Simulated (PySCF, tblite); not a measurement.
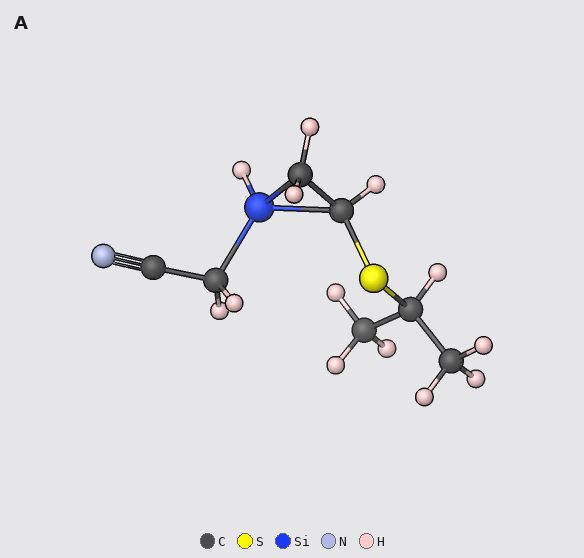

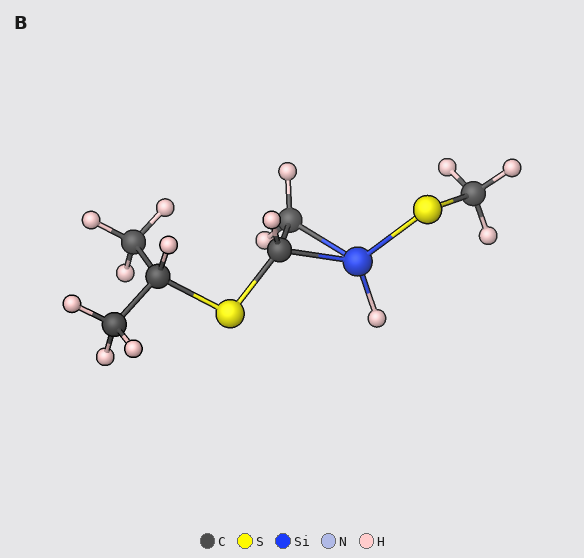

Two related species, optimised with GFN2-xTB; properties computed with PySCF 2.14.0. Both: charge 0, singlet.

**What are A and B?**

A is C7H13NSSi (CC(C)S[C@@H]1C[Si@@H]1CC#N), B is C6H14S2Si (CS[Si@@H]1C[C@H]1SC(C)C).

Compare them. With PBE0/pcSseg-1: dipole moment (D), HOMO–LUMO gap (eV), HOMO energy (Kohn–Sham orbital) (eV), shielding of Si (ppm), Hirshfeld charge of Si (e), IAO charge of Si (e). With GFN2-xTB: mean Si–C length (Å), mean Si–H length (Å).

```csv
quantity,A,B
dipole moment (D),4.70,1.94
HOMO–LUMO gap (eV),6.12,6.02
HOMO energy (Kohn–Sham orbital) (eV),−6.19,−6.16
shielding of Si (ppm),456.2,442.3
Hirshfeld charge of Si (e),0.35,0.29
IAO charge of Si (e),0.80,0.71
mean Si–C length (Å),1.895,1.882
mean Si–H length (Å),1.450,1.447
```

Each is one conformer, and GFN2-xTB frequency runs at these geometries show minima.

The geometry is semi-empirical. Around Si such bond lengths and angles can be off by a tenth of an ångström or more and by several degrees, and values that hang on the shape move with them.

Wall-clock times with 23 atoms in the input: PBE0/pcSseg-1 NMR shielding in PySCF (2 runs), 1.9 to 2 min each. They ran on one thread of Arm Neoverse N1. The times give a sense of scale. The hosts were shared with other jobs.
